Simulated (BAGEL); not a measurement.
# C3HClF+ (SMILES Fc1c[c+]1Cl) at HF/STO-3G (density fitting with qzvpp-jkfit)

Aim: the vertical singlet–triplet gap of C3HClF+ at HF/STO-3G (density fitting with qzvpp-jkfit), from 2 runs. 

The results are computed with BAGEL 1.2.2.

## 1. The structure to begin with

C3HClF+: 6 atoms, total charge +1, spin state singlet. As SMILES, `Fc1c[c+]1Cl`. The shape is that of a GFN2-xTB optimisation.

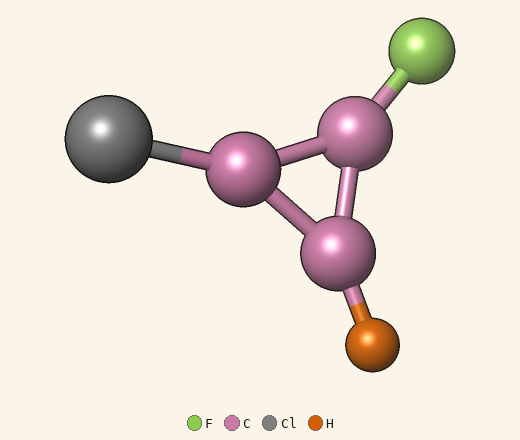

Viewed from a chosen angle; fluorine green, carbon pink, chlorine grey, hydrogen orange.

## 2. The energy at HF/STO-3G (density fitting with qzvpp-jkfit)

Input file input.json:

```json
{ "bagel": [

{
  "title": "molecule",
  "basis": "sto-3g",
  "df_basis": "qzvpp-jkfit",
  "angstrom": true,
  "geometry": [
    { "atom": "F", "xyz": [    0.071280,   -2.041020,   -0.358240 ] },
    { "atom": "C", "xyz": [    0.054580,   -0.807250,   -0.098410 ] },
    { "atom": "C", "xyz": [    0.411420,    0.232150,    0.717050 ] },
    { "atom": "C", "xyz": [   -0.349060,    0.497920,   -0.444220 ] },
    { "atom": "Cl", "xyz": [   -1.099560,    1.531580,   -1.417380 ] },
    { "atom": "H", "xyz": [    0.911330,    0.586630,    1.601200 ] }
  ]
},
{
  "title": "hf",
  "charge": 1
},
{
  "title": "print",
  "file": "orbitals.molden",
  "orbitals": true
}

]}
```

On the command line:

```console
$ BAGEL_NUM_THREADS=1 BAGEL input.json > input.out
```

Output:

```text
* using 1 threads per process

  ===============================================================
  ===============================================================

  *** Geometry ***

  { "atom" : "F", "xyz" : [      0.134700,     -3.856969,     -0.676975 ] },
  { "atom" : "C", "xyz" : [      0.103141,     -1.525481,     -0.185968 ] },
  { "atom" : "C", "xyz" : [      0.777471,      0.438700,      1.355028 ] },
  { "atom" : "C", "xyz" : [     -0.659628,      0.940932,     -0.839454 ] },
  { "atom" : "Cl", "xyz" : [     -2.077867,      2.894267,     -2.678460 ] },
  { "atom" : "H", "xyz" : [      1.722164,      1.108570,      3.025829 ] },

  Number of auxiliary basis functions:      448

  Since a DF basis is specified, we compute 2- and 3-index integrals:
    o Being stored without compression. Storage requirement is 0.003 GB

  Number of basis functions:       30
  Number of electrons      :       45

    * METHOD: MOLECULE                             0.09

  *** RHF ***

  === Nuclear Repulsion ===
   186.6574547532

      * DIIS with orbital gradients will be used.

  === RHF iteration (sto-3g) ===
      0       -664.89893902          0.02058343           0.01
      1       -665.02443172          0.00868599           0.01
      2       -665.04503442          0.00168159           0.01
      3       -665.04654681          0.00060248           0.01
      4       -665.04670000          0.00018731           0.01
      5       -665.04672251          0.00004996           0.01
      6       -665.04672424          0.00001158           0.01
      7       -665.04672432          0.00000497           0.01
      8       -665.04672433          0.00000207           0.01
      9       -665.04672434          0.00000051           0.01
     10       -665.04672434          0.00000015           0.01
     11       -665.04672434          0.00000005           0.01
     12       -665.04672434          0.00000002           0.01
     13       -665.04672434          0.00000001           0.01
    * SCF iteration converged.

    * Permanent dipole moment:
           (   -0.767850,     0.253520,    -1.179133) a.u.

    * METHOD: HF                                   0.19

    * METHOD: PRINT                                0.00

  ===============================================================
```

It took 0.42 s on 1 thread of Intel Xeon 6975P-C (Granite Rapids), shared host; peak memory 0.082 GiB.

## 3. The triplet, same level

Input file input.json:

```json
{ "bagel" : [

{
  "title" : "molecule",
  "basis" : "sto-3g",
  "df_basis" : "qzvpp-jkfit",
  "angstrom" : "true",
  "geometry" : [
    { "atom" : "F", "xyz" : [    0.071280,   -2.041020,   -0.358240 ] },
    { "atom" : "C", "xyz" : [    0.054580,   -0.807250,   -0.098410 ] },
    { "atom" : "C", "xyz" : [    0.411420,    0.232150,    0.717050 ] },
    { "atom" : "C", "xyz" : [   -0.349060,    0.497920,   -0.444220 ] },
    { "atom" : "Cl", "xyz" : [   -1.099560,    1.531580,   -1.417380 ] },
    { "atom" : "H", "xyz" : [    0.911330,    0.586630,    1.601200 ] }
  ]
},
{ "title" : "uhf", "charge" : 1, "nopen" : 2 },
{ "title" : "print", "file" : "orbitals.molden", "orbitals" : "true" }

]}
```

On the command line:

```console
$ BAGEL_NUM_THREADS=1 BAGEL input.json > input.out
```

Output:

```text
* using 1 threads per process

  ===============================================================
  ===============================================================

  *** Geometry ***

  { "atom" : "F", "xyz" : [      0.134700,     -3.856969,     -0.676975 ] },
  { "atom" : "C", "xyz" : [      0.103141,     -1.525481,     -0.185968 ] },
  { "atom" : "C", "xyz" : [      0.777471,      0.438700,      1.355028 ] },
  { "atom" : "C", "xyz" : [     -0.659628,      0.940932,     -0.839454 ] },
  { "atom" : "Cl", "xyz" : [     -2.077867,      2.894267,     -2.678460 ] },
  { "atom" : "H", "xyz" : [      1.722164,      1.108570,      3.025829 ] },

  Number of auxiliary basis functions:      448

  Since a DF basis is specified, we compute 2- and 3-index integrals:
    o Being stored without compression. Storage requirement is 0.003 GB

  Number of basis functions:       30
  Number of electrons      :       45

    * METHOD: MOLECULE                             0.09

  *** Open-shell HF ***

  === Nuclear Repulsion ===
   186.6574547532

      * DIIS with orbital gradients will be used.

  === UHF iteration (sto-3g) ===
      0       -664.64537013          0.04047800           0.02
      1       -664.76942055          0.02023262           0.02
      2       -664.79926608          0.00942077           0.02
      3       -664.80874580          0.00203038           0.02
      4       -664.81429538          0.00137378           0.02
      5       -664.81663059          0.00113795           0.02
      6       -664.81895049          0.00082505           0.02
      7       -664.81978917          0.00072544           0.02
      8       -664.82052790          0.00061814           0.02
      9       -664.82144071          0.00042692           0.02
[... 41 lines of this table left out ...]
     51       -664.82193686          0.00000002           0.02
     52       -664.82193686          0.00000001           0.02
     53       -664.82193686          0.00000001           0.02
     54       -664.82193686          0.00000001           0.02
    * SCF iteration converged.

    * S^2 (UHF) is 2.2184

    * Permanent dipole moment:
           (   -0.048906,    -0.470481,    -0.184218) a.u.

    * METHOD: UHF                                  1.19

    * METHOD: PRINT                                0.00

  ===============================================================
```

Run time: 1.4 s. Hardware: 1 thread of Intel Xeon 6975P-C (Granite Rapids), shared host; peak memory 0.082 GiB.

## 4. Outcome

Level: HF/STO-3G (density fitting with qzvpp-jkfit).

```
                                        quantity          value
                           singlet: total energy  -665.04672 Eh
                            singlet: HOMO energy      -17.69 eV
                            singlet: LUMO energy       -1.84 eV
                          singlet: HOMO–LUMO gap       15.85 eV
                           triplet: total energy  -664.82194 Eh
                                   triplet: ⟨S²⟩          2.218
vertical energy of the triplet above the singlet       6.117 eV
```

What this shows: At this shape the triplet lies 6.12 eV (141 kcal/mol) above the singlet. In a minimal basis such a difference can be off by several eV, whatever the method. ⟨S²⟩ (triplet) is 2.22 where a pure triplet has 2.00: the reference is spin-contaminated.
